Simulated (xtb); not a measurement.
Energy and gradient calculation, with input and output: CH₃OSbZn (charge +1)

- system: CH₃OSbZn, charge +1, multiplicity 2
- method: GFN1-xTB (xtb 6.7.1)

The geometry is that of the parent species in another charge or spin state. The geometry comes from this level: GFN2-xTB.

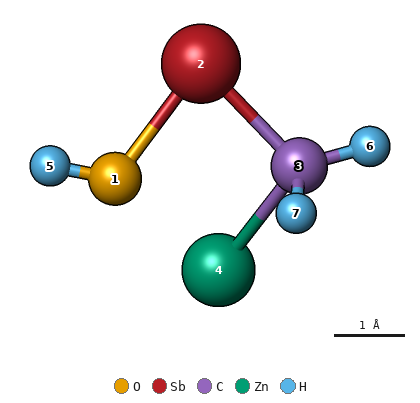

**Figure 1.** The structure (ball-and-stick view, seen at a tilt; atoms are numbered from 1 in the order of the input). Sticks mark near contacts.

**Key numbers**

| quantity | value |
| --- | --- |
| outcome | converged |
| electrons treated | 19 |
| total energy | −11.239041 hartree |
| dispersion energy | −0.002459 hartree |
| basis functions | 28 |
| largest force | 1.350 eV/Å |
| hardware | 1 thread of Intel Xeon (Granite Rapids), 128 GiB of memory available, shared host |
| peak memory | 0.068 GiB |

**Input file (in.coord)**
```
$coord angs
    -1.3774000     0.6358000    -0.2786300  O
     0.3950500     0.7415500    -1.3594500  Sb
     1.0442300    -0.3649600     0.2417500  C
    -0.8930300    -1.3840800     0.7029600  Zn
    -2.1122100     1.1258600    -0.6475900  H
     1.9872400    -0.8908000     0.1451200  H
     0.9561200     0.1366400     1.1958400  H
$end
```

**File input.inp**
```
$chrg 1
$spin 1
$end
```

Launch command:
```bash
xtb in.coord --grad --gfn 1 --input input.inp --json > out.txt 2> xtb.err
```

**Log**
```
* xtb version 6.7.1
   ID    Z sym.   atoms
    1    8 O      1
    2   51 Sb     2
    3    6 C      3
    4   30 Zn     4
    5    1 H      5-7

           -------------------------------------------------
          |                Calculation Setup                |
           -------------------------------------------------

          program call               : xtb in.coord --grad --gfn 1 --input input.inp --json
          coordinate file            : in.coord
          omp threads                :                     1

molecular fragmentation (1/2 indicates fragments):
1111211
# atoms in fragment 1/2:     6     1
 fragment masses (1/2) :      217.16        1.01
CMA distance (Bohr)    :   4.378
constraining FC (au)   :  0.0500

           -------------------------------------------------
          |                 G F N 1 - x T B                 |
           -------------------------------------------------

      * Hamiltonian:
        H0-scaling (s, p, d)           1.850000    2.250000    2.000000
        zeta-weighting                 0.000000
      * Dispersion:
        s8                             2.400000
        a1                             0.630000
        a2                             5.000000
        s9                             0.000000
      * Repulsion:
        kExp                           1.500000
        rExp                           1.000000
      * Coulomb:
        alpha                          2.000000
        third order                    atomic
        anisotropic                    false
      * Halogen bond correction:
        rad-scale                      1.300000
        damping                        0.440000

          ...................................................
          :                      SETUP                      :
          :.................................................:
          :  # basis functions                  28          :
          :  # atomic orbitals                  27          :
          :  # shells                           15          :
          :  # electrons                        19          :
          :  # halogen bonds                     0          :
          :  max. iterations                   250          :
          :  Hamiltonian                  GFN1-xTB          :
          :  restarted?                      false          :
          :  GBSA solvation                  false          :
          :  PC potential                    false          :
          :  electronic temp.          300.0000000     K    :
          :  accuracy                    1.0000000          :
          :  -> integral cutoff          0.2500000E+02      :
          :  -> integral neglect         0.1000000E-07      :
          :  -> SCF convergence          0.1000000E-05 Eh   :
          :  -> wf. convergence          0.2000000E-04 e    :
          :  Broyden damping             0.4000000          :
          :  net charge                          1          :
          :  unpaired electrons                  1          :
          ...................................................

 iter      E             dE          RMSdq      gap      omega  full diag
   1    -11.2753364 -0.112753E+02  0.606E+00    1.26       0.0  T
   2    -11.2562691  0.190673E-01  0.425E+00    1.23       1.0  T
   3    -11.1940904  0.621787E-01  0.418E+00    1.45       1.0  T
   4    -11.2705137 -0.764233E-01  0.192E+00    1.46       1.0  T
   5    -11.3035967 -0.330830E-01  0.221E-01    1.15       1.0  T
   6    -11.3038485 -0.251772E-03  0.847E-02    1.15       1.0  T
   7    -11.3038775 -0.290404E-04  0.997E-03    1.15       3.8  T
   8    -11.3038771  0.396466E-06  0.109E-02    1.15       3.5  T
   9    -11.3038778 -0.665121E-06  0.116E-03    1.15      32.5  T
  10    -11.3038778 -0.326667E-08  0.699E-04    1.15      54.0  T
  11    -11.3038778 -0.312831E-08  0.178E-05    1.15    2125.9  T
  12    -11.3038778  0.258460E-11  0.210E-05    1.15    1796.0  T

   *** convergence criteria satisfied after 12 iterations ***

         #    Occupation            Energy/Eh            Energy/eV
      -------------------------------------------------------------
         1        2.0000           -1.0871158             -29.5819
       ...           ...                  ...                  ...
         4        2.0000           -0.7725152             -21.0212
         5        2.0000           -0.7195736             -19.5806
         6        2.0000           -0.7109715             -19.3465
         7        2.0000           -0.7023660             -19.1124
         8        2.0000           -0.6502342             -17.6938
         9        2.0000           -0.6308203             -17.1655
        10        1.0000           -0.5587800             -15.2052 (HOMO)
        11                         -0.5163590             -14.0508 (LUMO)
        12                         -0.4429842             -12.0542
        13                         -0.3899726             -10.6117
        14                         -0.3561374              -9.6910
        15                         -0.3323161              -9.0428
       ...                                ...                  ...
        27                          0.2847433               7.7483
      -------------------------------------------------------------
                  HL-Gap            0.0424210 Eh            1.1543 eV
             Fermi-level           -0.5661848 Eh          -15.4067 eV

 SCC (total)                   0 d,  0 h,  0 min,  0.004 sec
 SCC setup                      ...        0 min,  0.000 sec (  1.388%)
 Dispersion                     ...        0 min,  0.000 sec (  0.493%)
 classical contributions        ...        0 min,  0.000 sec (  0.215%)
 integral evaluation            ...        0 min,  0.001 sec ( 24.919%)
 iterations                     ...        0 min,  0.001 sec ( 31.535%)
 molecular gradient             ...        0 min,  0.002 sec ( 39.813%)
 printout                       ...        0 min,  0.000 sec (  1.479%)

         :::::::::::::::::::::::::::::::::::::::::::::::::::::
         ::                     SUMMARY                     ::
         :::::::::::::::::::::::::::::::::::::::::::::::::::::
         :: total energy             -11.239041040468 Eh    ::
         :: gradient norm              0.040819859095 Eh/a0 ::
         :: HOMO-LUMO gap              1.154333894254 eV    ::
         ::.................................................::
         :: SCC energy               -11.303877820617 Eh    ::
         :: -> electrostatic           0.160531226447 Eh    ::
         :: repulsion energy           0.067295439523 Eh    ::
         :: dispersion energy         -0.002458659374 Eh    ::
         :: halogen bond corr.         0.000000000000 Eh    ::
         :: add. restraining           0.000000000000 Eh    ::
         :: total charge               1.000000000000 e     ::
         :::::::::::::::::::::::::::::::::::::::::::::::::::::

           -------------------------------------------------
          |                Property Printout                |
           -------------------------------------------------

    * Orbital Energies and Occupations

         #    Occupation            Energy/Eh            Energy/eV
      -------------------------------------------------------------
         1        2.0000           -1.0871158             -29.5819
         2        2.0000           -0.9331636             -25.3927
         3        2.0000           -0.7977934             -21.7091
         4        2.0000           -0.7725152             -21.0212
         5        2.0000           -0.7195736             -19.5806
         6        2.0000           -0.7109715             -19.3465
         7        2.0000           -0.7023660             -19.1124
         8        2.0000           -0.6502342             -17.6938
         9        2.0000           -0.6308203             -17.1655
        10        1.0000           -0.5587800             -15.2052 (HOMO)
        11                         -0.5163590             -14.0508 (LUMO)
        12                         -0.4429842             -12.0542
        13                         -0.3899726             -10.6117
        14                         -0.3561374              -9.6910
        15                         -0.3323161              -9.0428
        16                         -0.3244206              -8.8279
        17                         -0.3044625              -8.2848
        18                         -0.2087756              -5.6811
        19                         -0.1945158              -5.2930
        20                         -0.1762302              -4.7955
        21                         -0.1369212              -3.7258
       ...                                ...                  ...
        27                          0.2847433               7.7483
      -------------------------------------------------------------
                  HL-Gap            0.0424210 Eh            1.1543 eV
             Fermi-level           -0.5661848 Eh          -15.4067 eV

  Mulliken/CM5 charges         n(s)   n(p)   n(d)
     1O    -0.57509 -0.81083   1.732  4.843  0.000
     2Sb    0.55317  0.58089   1.973  2.234  0.240
     3C    -0.11770 -0.24494   1.135  2.983  0.000
     4Zn    0.55876  0.61363   1.203  0.238  0.000
     5H     0.38394  0.55691   0.616  0.000  0.000
     6H     0.09553  0.14789   0.904  0.000  0.000
     7H     0.10140  0.15647   0.899  0.000  0.000

Wiberg/Mayer (AO) data.
largest (>0.10) Wiberg bond orders for each atom

 ---------------------------------------------------------------------------
     #   Z sym  total        # sym  WBO       # sym  WBO       # sym  WBO
 ---------------------------------------------------------------------------
     1   8 O    2.171 --     2 Sb   1.049     5 H    0.846     4 Zn   0.217
     2  51 Sb   2.806 --     3 C    1.378     1 O    1.049     4 Zn   0.346
     3   6 C    3.961 --     2 Sb   1.378     6 H    0.954     7 H    0.923
                             4 Zn   0.649
     4  30 Zn   1.276 --     3 C    0.649     2 Sb   0.346     1 O    0.217
     5   1 H    0.855 --     1 O    0.846
     6   1 H    0.988 --     3 C    0.954
     7   1 H    1.000 --     3 C    0.923
 ---------------------------------------------------------------------------

Topologies differ in total number of bonds
Writing topology from bond orders to xtbtopo.mol

 dipole moment from electron density (au)
     X       Y       Z
  -0.3122   0.0205  -1.1914  total (Debye):    3.131

           -------------------------------------------------
          | TOTAL ENERGY              -11.239041040468 Eh   |
          | GRADIENT NORM               0.040819859095 Eh/α |
          | HOMO-LUMO GAP               1.154333894254 eV   |
           -------------------------------------------------

------------------------------------------------------------------------
------------------------------------------------------------------------
 total:
 *  cpu-time:     0 d,  0 h,  0 min,  0.008 sec
 * ratio c/w:     1.000 speedup
 SCF:
 *  cpu-time:     0 d,  0 h,  0 min,  0.004 sec
 * ratio c/w:     1.000 speedup
```

**Standard error**
```
normal termination of xtb
```
